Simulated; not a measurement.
# Calculations on WH4O3Cl2

Part 1: Relaxation

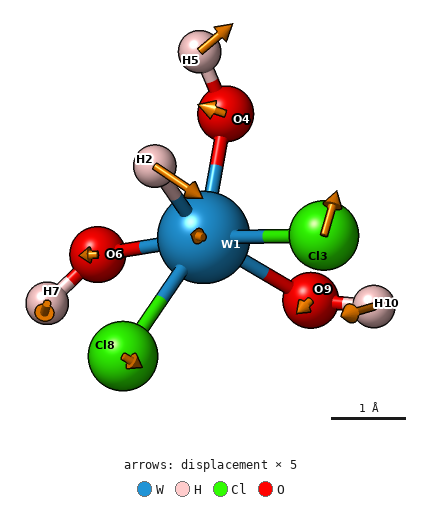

This is a relaxation of WH4O3Cl2. The starting structure is drawn; orange arrows show the displacements, magnified 5 times. The two geometries are superimposed by the best rigid fit.

The picture is a ball-and-stick view, seen at a tilt.

The run was meant to prepare an end point of a later path (reaction) calculation, from a guessed geometry; whether the relaxed structure still is that end point isn't judged here.

All numbers below come from RKS PBE0-D4/def2-SVP.

Input
```yaml
crystal:
  periodic: [false, false, false]
  atoms:
    - { symbol: W, position_ang: [-0.146574, 0.172507, -0.095719] }
    - { symbol: H, position_ang: [0.352612, 0.486472, 1.516358] }
    - { symbol: Cl, position_ang: [2.254527, 0.071956, -0.137716] }
    - { symbol: O, position_ang: [-0.348044, 2.013848, -0.025173] }
    - { symbol: H, position_ang: [-0.339454, 2.603461, 0.738662] }
    - { symbol: O, position_ang: [-1.999861, -0.052391, 0.084829] }
    - { symbol: H, position_ang: [-2.452868, -0.868568, 0.329814] }
    - { symbol: Cl, position_ang: [-0.085777, -1.999925, 0.747354] }
    - { symbol: O, position_ang: [0.238372, 0.028196, -1.923393] }
    - { symbol: H, position_ang: [1.144767, 0.037644, -2.277116] }
basis:
  gaussian: { orbitals: def2-SVP }
hamiltonian:
  xc: pbe0
  dispersion: d4
relax:
  f_tol: 0.03
  max_steps: 50
```

Run as
```bash
dft run input.yaml --threads 4 --pin off --max-ram 5120MiB --backend cpu --events-out ev --progress --plain --runs-dir out
```

**What did the optimiser do to the structure, and how much energy did it gain?**

The largest move after the best rigid fit is that of H2, 0.17 Å. Largest moves by element: H 0.17 Å, Cl 0.14 Å, O 0.08 Å, W 0.06 Å. Near-neighbour distances that change, for instance: W1–Cl3 2.404 → 2.453 Å, W1–H2 1.717 → 1.679 Å, W1–O4 1.854 → 1.844 Å, W1–O9 1.873 → 1.867 Å. Among the angles between lasting bonds that change: W1–O4–H5 129.5° → 137.9°, H2–W1–O9 150.5° → 142.7°, H2–W1–Cl3 74.5° → 67.0°. Over 7 accepted moves (10 points after the start) the energy falls by 0.060 eV. The largest force component goes from 0.37 to 0.026 eV/Å. The line search rejected the trial steps at points 1, 6, 9 of the run, counted from 0. The run took 37 s on 4 threads of Arm Neoverse V1 (shared host), peak memory 0.36 GiB.

Part 2: Relaxation

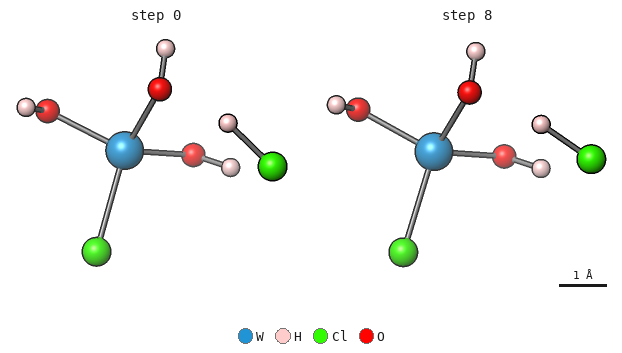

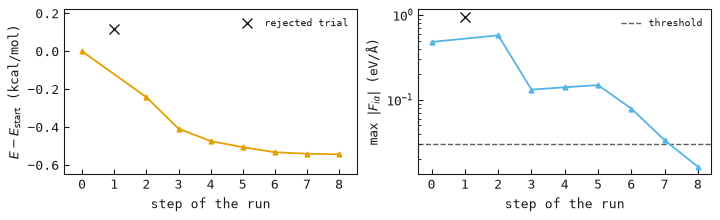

First and last geometry of a relaxation of WH4O3Cl2, with the history of the run. Style: ball-and-stick. Shown at a tilt.

The run was meant to prepare an end point of a later path (reaction) calculation, from a guessed geometry; whether the relaxed structure still is that end point isn't judged here.

These are results of RKS PBE0-D4/def2-SVP, not measurements.

Input
```yaml
crystal:
  periodic: [false, false, false]
  atoms:
    - { symbol: W, position_ang: [-0.724876, -0.247777, -0.412602] }
    - { symbol: H, position_ang: [1.488495, 1.097067, 0.917538] }
    - { symbol: Cl, position_ang: [2.64844, 0.504761, 0.579348] }
    - { symbol: O, position_ang: [-0.216513, 1.299178, 0.625343] }
    - { symbol: H, position_ang: [-0.455874, 2.14484, 0.201272] }
    - { symbol: O, position_ang: [-2.567656, 0.029893, -0.259517] }
    - { symbol: H, position_ang: [-2.861628, 0.003715, 0.677162] }
    - { symbol: Cl, position_ang: [-0.555636, -2.490245, -0.095787] }
    - { symbol: O, position_ang: [0.469012, 0.065216, -1.809499] }
    - { symbol: H, position_ang: [1.393937, 0.086552, -1.465358] }
basis:
  gaussian: { orbitals: def2-SVP }
hamiltonian:
  xc: pbe0
  dispersion: d4
relax:
  f_tol: 0.03
  max_steps: 50
```

Run as
```bash
dft run input.yaml --threads 4 --pin off --max-ram 5120MiB --backend cpu --events-out ev --progress --plain --runs-dir out
```

What do the curves and the structures tell?

Answer. It converged. The atom that moves furthest after the best rigid fit is Cl3 (0.23 Å). Largest moves by element: Cl 0.23 Å, O 0.08 Å, H 0.08 Å, W 0.05 Å. Among the contacts that change: W1–Cl3 3.596 → 3.768 Å, W1–H2 2.912 → 2.964 Å, H2–Cl3 1.346 → 1.318 Å. The energy falls by 0.54 kcal/mol in 7 accepted moves (8 points after the start). The largest force component goes from 0.48 to 0.016 eV/Å. The line search rejected the trial step at point 1 of the run, counted from 0.

Part 3: Path

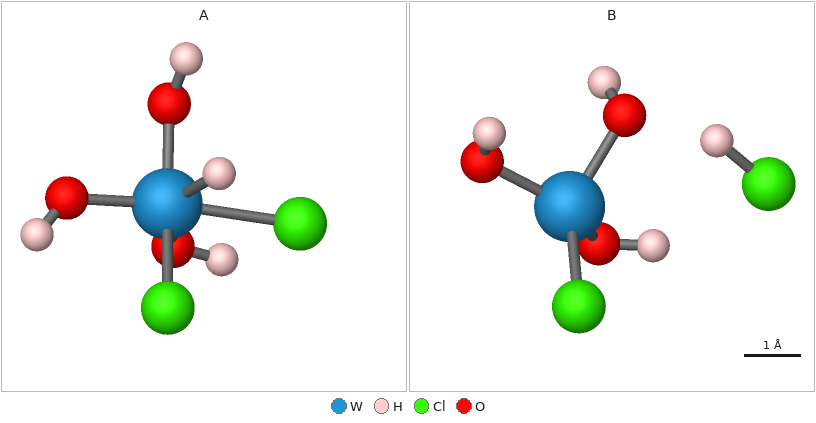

The two relaxed end points of a path for WH4O3Cl2. A ball-and-stick model, seen at a tilt.

The calculation used RKS PBE0-D4/def2-SVP.

Settings: 5 movable images; climbing image; force threshold 0.03 eV/Å; iteration limit 60.

Start:
```xyz
10

W    -0.2011    0.1837   -0.0911
H     0.4825    0.4206    1.4243
Cl    2.2509    0.2112   -0.1400
O    -0.3911    2.0127    0.0479
H    -0.2629    2.6960    0.7148
O    -2.0520   -0.0633    0.1083
H    -2.5332   -0.8852    0.2623
Cl   -0.0696   -2.0061    0.6794
O     0.2261   -0.0261   -1.8961
H     1.1680   -0.0503   -2.1519
```

End:
```xyz
10

W    -0.7337   -0.3424   -0.3430
H     1.5331    1.2537    0.7046
Cl    2.7483    0.9460    0.2974
O    -0.2343    1.2602    0.6066
H    -0.5554    2.0743    0.1717
O    -2.5743   -0.1273   -0.0832
H    -2.8171   -0.1028    0.8657
Cl   -0.4382   -2.5589    0.0454
O     0.3772   -0.0117   -1.7999
H     1.3121    0.1020   -1.5074
```

### What barrier does the band find between them, and by what path?

The highest point, image 4, lies 134.1 kJ/mol above the start and 13.8 kJ/mol above the end; the end is at +120.2 kJ/mol relative to the start. Breaking: W1–Cl3 (2.45 → 3.22 at the top → 3.77 Å), W1–H2 (1.68 → 2.19 at the top → 2.96 Å). Forming: H2–Cl3 (2.37 → 1.36 at the top → 1.32 Å). The band converged in 22 iterations. The largest component of the band force went from 73 to 0.028 eV/Å. The climbing image converged on the top of the path. Its vibrational analysis gives one imaginary mode (77i cm⁻¹), as a transition state must have.

Energies of the converged images:

| image | path (Å) | E (kJ/mol) |
| --- | --- | --- |
| 0 | 0.00 | 0.0 |
| 1 | 0.91 | 10.3 |
| 2 | 1.82 | 19.9 |
| 3 | 2.73 | 54.8 |
| 4 | 3.65 | 134.1 |
| 5 | 4.60 | 129.2 |
| 6 | 5.55 | 120.2 |

The geometry at the top of the path:

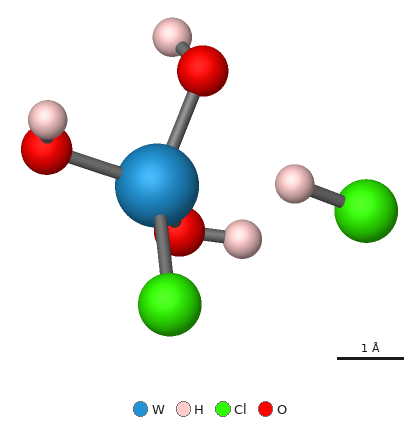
